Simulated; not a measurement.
## Electronic structure of Cl₂H₂O₃W (SMILES [O]=[W]([OH])([OH])([Cl])[Cl]) in real space

```yaml
atoms:
  - { symbol: O, position_ang: [-1.5929, -0.6733, 1.0073] }
  - { symbol: W, position_ang: [-0.3985, 0.0676, 0.0910] }
  - { symbol: O, position_ang: [1.3311, -0.5212, 0.6184] }
  - { symbol: O, position_ang: [-0.2126, -1.1463, -1.3125] }
  - { symbol: Cl, position_ang: [-1.3960, 1.5891, -1.3111] }
  - { symbol: Cl, position_ang: [0.0976, 1.8809, 1.4734] }
  - { symbol: H, position_ang: [1.7711, -0.0689, 1.3432] }
  - { symbol: H, position_ang: [0.4923, -1.1849, -1.9656] }
```

Geometry: PBE0-D4/def2-TZVP; core potentials replace the inner electrons of W.

Level of theory: RKS PBE0-D4/def2-TZVPP.

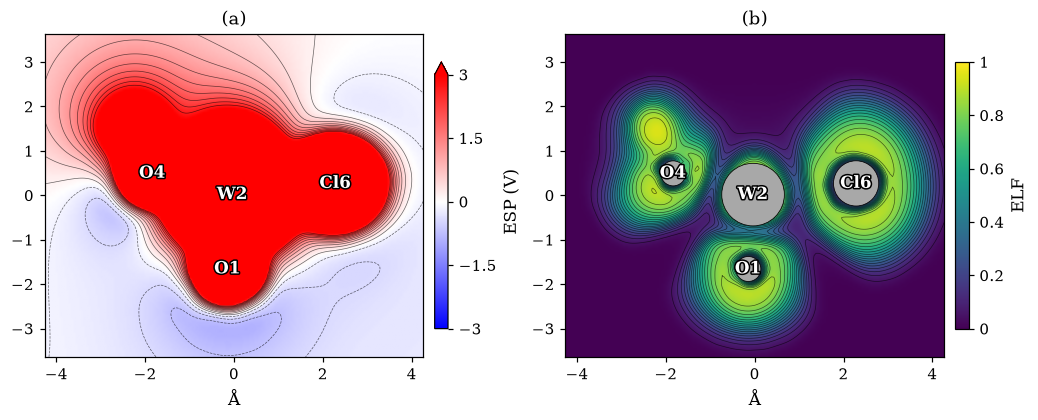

Figure 1. (a) molecular electrostatic potential; (b) ELF on the plane of atoms O1, W2 and Cl6. Grey discs cover the atomic cores in the ELF map.

What does the map show?

Answer. Atoms in the plane: O, W and Cl.
W–O (1.68 Å): the ELF peaks at about 0.80 in the valence shell of O, 0.5 Å from its nucleus, and drops to about 0.40 between the two atoms.
W–O (1.86 Å): the ELF peaks at about 0.85 in the valence shell of O, 0.6 Å from its nucleus, and drops to about 0.25 between the two atoms.
In this plane, outside the dense part of the molecule, the potential is most negative (−0.9 V) near O1.

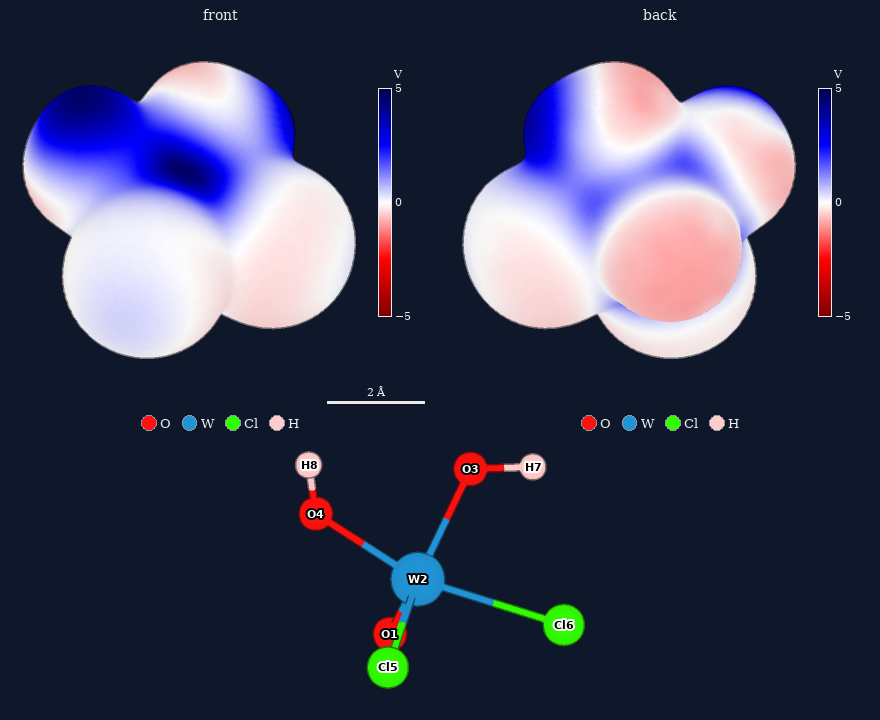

Figure 2. The electrostatic potential painted on the density surface at 0.004 e/bohr³, seen from the front and from behind; the colour scale runs from red (negative) to blue (positive). The bare structure is drawn below in the same view.

Describe the electrostatic potential map.

Answer. The most negative region (about −0.9 V) lies over O1, the most positive (about +4.5 V) over W2 and H8. Cl5 shows a σ-hole: about +0.4 V at the tip opposite its bond, against about −0.1 V on its flanks.

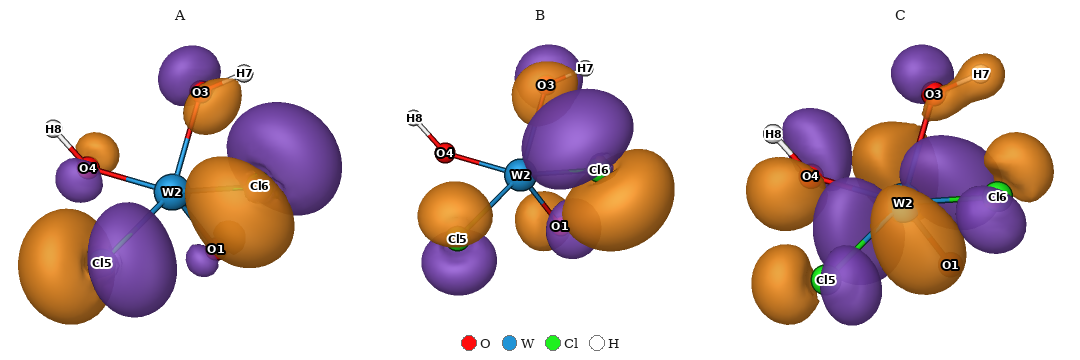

Figure 3. Three frontier orbitals at ±0.1 Å⁻³ᐟ² (orange and purple are the two phases), in no order.

Which picture is the HOMO−1, the HOMO and the LUMO?

Answer. B is the HOMO−1 (−9.20 eV). It lies mainly on Cl6 (about 70 %), Cl5 (about 10 %), O3 (about 10 %) and O1 (about 5 %); largely a lone pair of Cl6. A is the HOMO (−8.84 eV). By Hirshfeld shares it lies mainly on Cl6 (about 50 %) and Cl5 (about 35 %); largely a combination of lone pairs on Cl6 and Cl5. C is the LUMO (−3.77 eV). It lies mainly on W2 (about 60 %), O4 (about 10 %), Cl5 (about 10 %) and Cl6 (about 10 %).

What is the HOMO–LUMO gap?

Answer. 5.07 eV between the orbital energies.

Time and hardware: the PBE0-D4/def2-TZVPP single point behind this (8 atoms in its input) took 1.7 s of wall time on 4 threads of AMD EPYC 9R45. Command: `dft run in.yaml --threads 4 --pin off --events-out ev --progress --plain --max-ram 11315MiB`. The host was shared with other jobs. The program was a development build.
